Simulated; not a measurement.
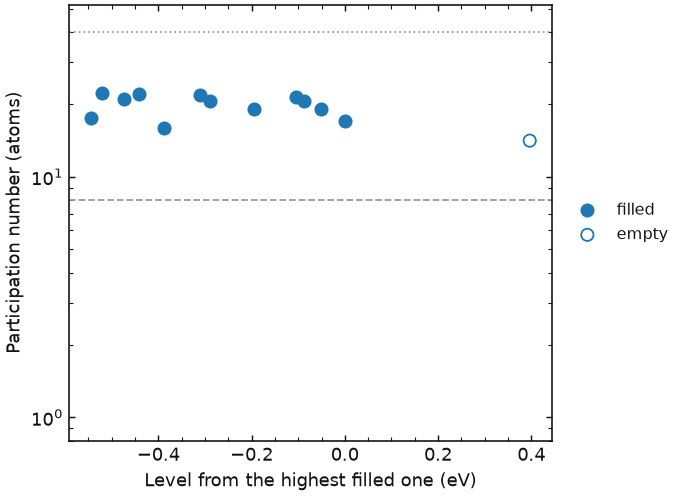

Levels near the gap of a 40-atom cell against the number of atoms over which each spreads (dotted: all atoms; dashed: a fifth of them). Host SrHfO₃ with Ca on a site of Hf.

Structure: Sr8CaHf7O24 (defect cell), 40 atoms in the cell; a = 8.21 Å, b = 8.21 Å, c = 8.21 Å, α = 90.00°, β = 90.00°, γ = 90.00°.

DFT, HSE06, PAW, plane waves, one k point, (0.25, 0.25, 0.25), 420 eV cutoff, Fermi-Dirac smearing of 0.01 eV.

### Which of these levels are localised (under the dashed line)?

No level is localised: every one shown spreads over more than a fifth of the cell's atoms.

### How far apart are the highest filled and the lowest empty level?

The lowest empty level lies 0.40 eV above the highest filled one.

One k point in a finite cell, so levels carry errors of tenths of an eV.

The HSE06 single point behind this (40 atoms in its input) took 2.8 min of wall time on 8 threads of Intel Xeon Platinum 8375C. The host was shared, and the program was a development build.
